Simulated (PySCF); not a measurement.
## Property calculation, with input and output: B2H4Cl (charge −1)

System: B2H4Cl, charge −1.
Method: HCTH147/cc-pV(T+d)Z, RKS (PySCF 2.14.0).

The geometry was optimised with OLYP/6-31G.

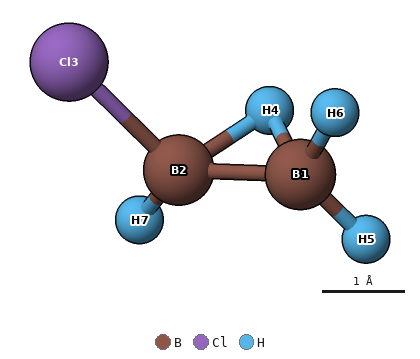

The input geometry (ball-and-stick view, seen at a tilt; atoms are numbered from 1 in the order of the input).

### Key numbers

```tsv
quantity	value
outcome	converged
total energy	−512.480241 hartree
basis functions	155
HOMO	−0.37 eV
LUMO	4.61 eV
hardware	1 thread of AMD EPYC (Zen 3), 189 GiB of memory available, shared host
wall time	33 s
peak memory	0.53 GiB
```

### Remarks

Also noted for this run: dipole of an ion depends on the origin.

### The input (calc.py)
```python
# [BH3-]BCl
import numpy
from pyscf import gto, scf, dft, lo

mol = gto.M(
    atom='''
B   -0.577599   0.740596   0.073514
B    0.691971  -0.235842  -0.044511
Cl   1.215274  -1.475540   1.396679
H   -0.633612  -0.573388  -0.423786
H   -0.889913   1.422210  -0.892509
H   -1.315243   0.794974   1.039756
H    1.407802  -0.464208  -0.994755
''',
    basis='cc-pv(t+d)z',
    spin=0,
    max_memory=1860,
    charge=-1,
    verbose=3,
)

mf = dft.RKS(mol)
mf.xc = 'hcth147'
mf = mf.density_fit(auxbasis='cc-pvdz-jkfit')
mf.kernel()

e_final = mf.e_tot
print('Final energy', e_final)
mf.analyze()
quad = mf.quad_moment()
occ = mf.mo_coeff[:, mf.mo_occ > 0]
iaos = lo.vec_lowdin(lo.iao.iao(mol, occ), mf.get_ovlp())
c = iaos.T @ mf.get_ovlp() @ occ
pop_iao, q_iao = scf.hf.mulliken_pop(lo.iao.reference_mol(mol), (c * mf.mo_occ[mf.mo_occ > 0]) @ c.T, numpy.eye(c.shape[0]), verbose=0)
print('IAO charges', numpy.round(q_iao, 4))
```

Launched with:
```bash
OMP_NUM_THREADS=1 python calc.py
```

### The program's output
```
converged SCF energy = -512.480240602095
Final energy -512.4802406020948
**** MO energy ****
MO #1   energy= -100.407965406803  occ= 2
MO #2   energy= -9.01404834071285  occ= 2
MO #3   energy= -6.84036442150433  occ= 2
MO #4   energy= -6.83502265607932  occ= 2
MO #5   energy= -6.83428643815844  occ= 2
MO #6   energy= -6.33825575436088  occ= 2
MO #7   energy= -6.28510203890925  occ= 2
MO #8   energy= -0.53138615154692  occ= 2
MO #9   energy= -0.323453628225447 occ= 2
MO #10  energy= -0.202972767035501 occ= 2
MO #11  energy= -0.138593115840057 occ= 2
MO #12  energy= -0.135192610910485 occ= 2
MO #13  energy= -0.0912743421164978 occ= 2
MO #14  energy= -0.0837897832721521 occ= 2
MO #15  energy= -0.0687561241009913 occ= 2
MO #16  energy= -0.0135108917327003 occ= 2
MO #17  energy= 0.169363889084364  occ= 0
MO #18  energy= 0.200084644994917  occ= 0
MO #19  energy= 0.22401552618249   occ= 0
MO #20  energy= 0.226700267843569  occ= 0
MO #21  energy= 0.25557796462993   occ= 0
MO #22  energy= 0.283680100504233  occ= 0
MO #23  energy= 0.295841135290683  occ= 0
MO #24  energy= 0.313749293462969  occ= 0
MO #25  energy= 0.334059980833129  occ= 0
MO #26  energy= 0.343349674715246  occ= 0
MO #27  energy= 0.383593708295356  occ= 0
MO #28  energy= 0.400764180707624  occ= 0
MO #29  energy= 0.443445973803223  occ= 0
MO #30  energy= 0.463677688039239  occ= 0
MO #31  energy= 0.469393291901391  occ= 0
MO #32  energy= 0.477267987330597  occ= 0
MO #33  energy= 0.496050232758201  occ= 0
MO #34  energy= 0.51316138449476   occ= 0
MO #35  energy= 0.520420848125029  occ= 0
MO #36  energy= 0.535221814407938  occ= 0
MO #37  energy= 0.565610539673299  occ= 0
MO #38  energy= 0.583192242405102  occ= 0
MO #39  energy= 0.587148034399332  occ= 0
MO #40  energy= 0.613622685163831  occ= 0
MO #41  energy= 0.61744660352659   occ= 0
MO #42  energy= 0.66206724231755   occ= 0
MO #43  energy= 0.689566215665877  occ= 0
MO #44  energy= 0.732032387466612  occ= 0
MO #45  energy= 0.778281439953282  occ= 0
MO #46  energy= 0.799358201031479  occ= 0
MO #47  energy= 0.836916831546143  occ= 0
MO #48  energy= 0.850652983143338  occ= 0
MO #49  energy= 0.866458041364956  occ= 0
MO #50  energy= 0.884582015148361  occ= 0
MO #51  energy= 0.968073818067854  occ= 0
MO #52  energy= 0.998129806699287  occ= 0
MO #53  energy= 1.03932500125424   occ= 0
MO #54  energy= 1.05928493554095   occ= 0
MO #55  energy= 1.0790801078444    occ= 0
MO #56  energy= 1.12486335425135   occ= 0
MO #57  energy= 1.20576070111921   occ= 0
MO #58  energy= 1.22230977225826   occ= 0
MO #59  energy= 1.24384768313243   occ= 0
MO #60  energy= 1.29359674370182   occ= 0
MO #61  energy= 1.32798717694873   occ= 0
MO #62  energy= 1.34678413779126   occ= 0
MO #63  energy= 1.41088394140605   occ= 0
MO #64  energy= 1.49401543301681   occ= 0
MO #65  energy= 1.51814050289333   occ= 0
MO #66  energy= 1.5339662988589    occ= 0
MO #67  energy= 1.55002890956127   occ= 0
MO #68  energy= 1.64627845681868   occ= 0
MO #69  energy= 1.69256849727194   occ= 0
MO #70  energy= 1.74801012694084   occ= 0
MO #71  energy= 1.77209453550098   occ= 0
MO #72  energy= 1.78746352293581   occ= 0
MO #73  energy= 1.8022621427238    occ= 0
MO #74  energy= 1.83944913725368   occ= 0
MO #75  energy= 1.85804437145443   occ= 0
MO #76  energy= 1.87120485314333   occ= 0
MO #77  energy= 1.88099559348838   occ= 0
MO #78  energy= 1.89728885462088   occ= 0
MO #79  energy= 1.94075449595321   occ= 0
MO #80  energy= 1.95603107845324   occ= 0
MO #81  energy= 1.99474909836365   occ= 0
MO #82  energy= 2.00893385238875   occ= 0
MO #83  energy= 2.01835295430423   occ= 0
MO #84  energy= 2.04001604212417   occ= 0
MO #85  energy= 2.05946918049105   occ= 0
MO #86  energy= 2.09221784065081   occ= 0
MO #87  energy= 2.12585408619356   occ= 0
MO #88  energy= 2.17122225991747   occ= 0
MO #89  energy= 2.17538306190857   occ= 0
MO #90  energy= 2.19373730429246   occ= 0
MO #91  energy= 2.22333984348062   occ= 0
MO #92  energy= 2.23137874434047   occ= 0
MO #93  energy= 2.25200268582663   occ= 0
MO #94  energy= 2.26268757847132   occ= 0
MO #95  energy= 2.33007632780357   occ= 0
MO #96  energy= 2.36875248552456   occ= 0
MO #97  energy= 2.37444445117767   occ= 0
MO #98  energy= 2.41720344552982   occ= 0
MO #99  energy= 2.46339922743716   occ= 0
MO #100 energy= 2.49438850052353   occ= 0
MO #101 energy= 2.50517431513659   occ= 0
MO #102 energy= 2.55164883023968   occ= 0
MO #103 energy= 2.63041403367831   occ= 0
MO #104 energy= 2.70485542824411   occ= 0
MO #105 energy= 2.7598179539208    occ= 0
MO #106 energy= 2.80864778490477   occ= 0
MO #107 energy= 2.85533555549021   occ= 0
MO #108 energy= 2.9496916541407    occ= 0
MO #109 energy= 2.99742525304204   occ= 0
MO #110 energy= 3.05365238614294   occ= 0
MO #111 energy= 3.12651430857534   occ= 0
MO #112 energy= 3.16364434373604   occ= 0
MO #113 energy= 3.23579693700737   occ= 0
MO #114 energy= 3.39253543262996   occ= 0
MO #115 energy= 3.43547358579324   occ= 0
MO #116 energy= 3.56107491346635   occ= 0
MO #117 energy= 3.63060383775295   occ= 0
MO #118 energy= 3.67632242063676   occ= 0
MO #119 energy= 3.70790985887411   occ= 0
MO #120 energy= 3.79442094938598   occ= 0
MO #121 energy= 3.82525207205302   occ= 0
MO #122 energy= 3.91785377988838   occ= 0
MO #123 energy= 3.95007345856337   occ= 0
MO #124 energy= 3.9911897656304    occ= 0
MO #125 energy= 4.02434266787943   occ= 0
MO #126 energy= 4.05957757121107   occ= 0
MO #127 energy= 4.13490779621762   occ= 0
MO #128 energy= 4.16611808320401   occ= 0
MO #129 energy= 4.19592654434786   occ= 0
MO #130 energy= 4.21594480911472   occ= 0
MO #131 energy= 4.27729264166933   occ= 0
MO #132 energy= 4.2989431827887    occ= 0
MO #133 energy= 4.44200844717131   occ= 0
MO #134 energy= 4.46187002778998   occ= 0
MO #135 energy= 4.49587702530319   occ= 0
MO #136 energy= 4.5427085283968    occ= 0
MO #137 energy= 4.5602680794432    occ= 0
MO #138 energy= 4.64905611824988   occ= 0
MO #139 energy= 4.68155046824547   occ= 0
MO #140 energy= 4.70750320888067   occ= 0
MO #141 energy= 4.85714691070733   occ= 0
MO #142 energy= 4.87254278825749   occ= 0
MO #143 energy= 4.98375840694997   occ= 0
MO #144 energy= 5.0437337484706    occ= 0
MO #145 energy= 5.07547333458548   occ= 0
MO #146 energy= 5.10427078658708   occ= 0
MO #147 energy= 5.28260229841521   occ= 0
MO #148 energy= 5.41594650095472   occ= 0
MO #149 energy= 8.08005605898732   occ= 0
MO #150 energy= 8.09141683748257   occ= 0
MO #151 energy= 8.16758452982204   occ= 0
MO #152 energy= 8.22444324574253   occ= 0
MO #153 energy= 8.26651398186592   occ= 0
MO #154 energy= 8.43352408821882   occ= 0
MO #155 energy= 10.420206799536    occ= 0
 ** Mulliken atomic charges  **
charge of    0B =     -0.46508
charge of    1B =     -0.18787
charge of    2Cl =     -0.37147
charge of    3H =      0.10926
charge of    4H =     -0.02941
charge of    5H =     -0.02756
charge of    6H =     -0.02787

WARN: System has nonzero charge -1; the dipole moment is origin-dependent.
Location of origin: [0. 0. 0.]

Dipole moment(X, Y, Z, Debye): -1.48989,  0.89451, -2.31648
Traceless quadrupole moment (Debye*A):

IAO charges [-0.4731 -0.2014 -0.3581  0.1169 -0.0288 -0.0268 -0.0287]
```

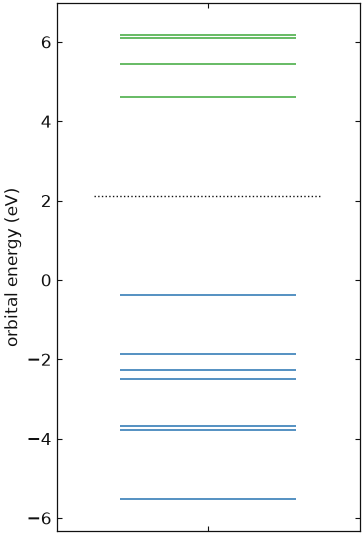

Orbital energies near the frontier; the dotted line parts filled from empty levels, and levels within 0.02 eV of each other stand side by side. Highest filled −0.37 eV, lowest empty 4.61 eV, 4.98 eV apart.
